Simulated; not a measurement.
## Single-point calculation of P$_{2}$H$_{3}$ (charge −1)

The run: single-point calculation of P$_{2}$H$_{3}$, charge −1. Method and program: B3LYP/def2-SVP, RKS, dispersion D3(BJ).

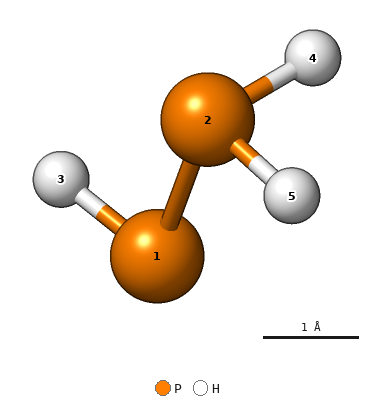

Figure 1. The input geometry (ball-and-stick view, seen at a tilt; atoms are numbered from 1 in the order of the input). Bond lengths as drawn: H–P 1.38 to 1.41 Å and P–P 2.09 Å.

The input
```yaml
crystal:
  periodic: [false, false, false]
  atoms:
    - {symbol: P, position_ang: [-3.114990, 1.360060, 0.690120]}
    - {symbol: P, position_ang: [-2.635750, 0.786800, 2.644440]}
    - {symbol: H, position_ang: [-3.792150, 0.176920, 0.483360]}
    - {symbol: H, position_ang: [-3.597730, 1.464310, 3.427270]}
    - {symbol: H, position_ang: [-1.734100, 1.818360, 2.901690]}
basis:
  gaussian:
    orbitals: def2-SVP
    ghost_atoms: [{symbol: K, position_ang: [1.450540, -0.554970, -1.249890]}, {symbol: Br, position_ang: [3.957120, -1.483240, -2.438980]}]
total_charge: -1
hamiltonian:
  xc: {name: B3LYP}
  dispersion: d3bj
```

Run on 1 thread of Intel Xeon @ 2.70GHz, 189 GiB of memory available, shared host.

Run as:
```bash
dft run input.yaml --threads 1 --pin off --max-ram 2610MiB --events-out events.jsonl --progress --plain --runs-dir runs
```

Log
```
Functional definition: B3LYP
  name "B3LYP"
  parameter a0 = 0.2
  parameter ax = 0.72
  parameter ac = 0.81
  exchange = (1 - a0 - ax)*slater_x + ax*b88_x + a0*exact_x
  correlation = (1 - ac)*vwn_rpa_c + ac*lyp_c
1074 factors; their error is unknown
mean field evaluation 1: about -18620.6655 eV, gradient 1.2e1 eV
mean field evaluation 2: about -18620.4186 eV, gradient 1.5e1 eV
mean field evaluation 4: about -18621.2377 eV, gradient 8.3e-1 eV
mean field evaluation 8: about -18621.3570 eV, gradient 8.5e-2 eV
mean field evaluation 16: about -18621.3570 eV, gradient 1.2e-5 eV
mean field -18621.35702354 eV, -684.3222486060 hartree, gradient 1.4e-5 eV, S^2 0.000000; 0 other end points of the search recorded, 0 dependent functions left out
reference -18621.35739448 eV, -684.3222622378 hartree; 17, 17 occupied and 90, 90 virtual orbitals, 1074 factors
Total energy: -18621.54977370 eV, -684.3293320437 hartree
```

Key numbers

- outcome: converged
- total energy: −684.329332 hartree
- SCF energy: −684.322262 hartree
- dispersion energy: −0.007070 hartree
- basis functions: 107
- SCF solution under orbital rotations: stable
- wall time: 3.6 s
- peak memory: 0.18 GiB
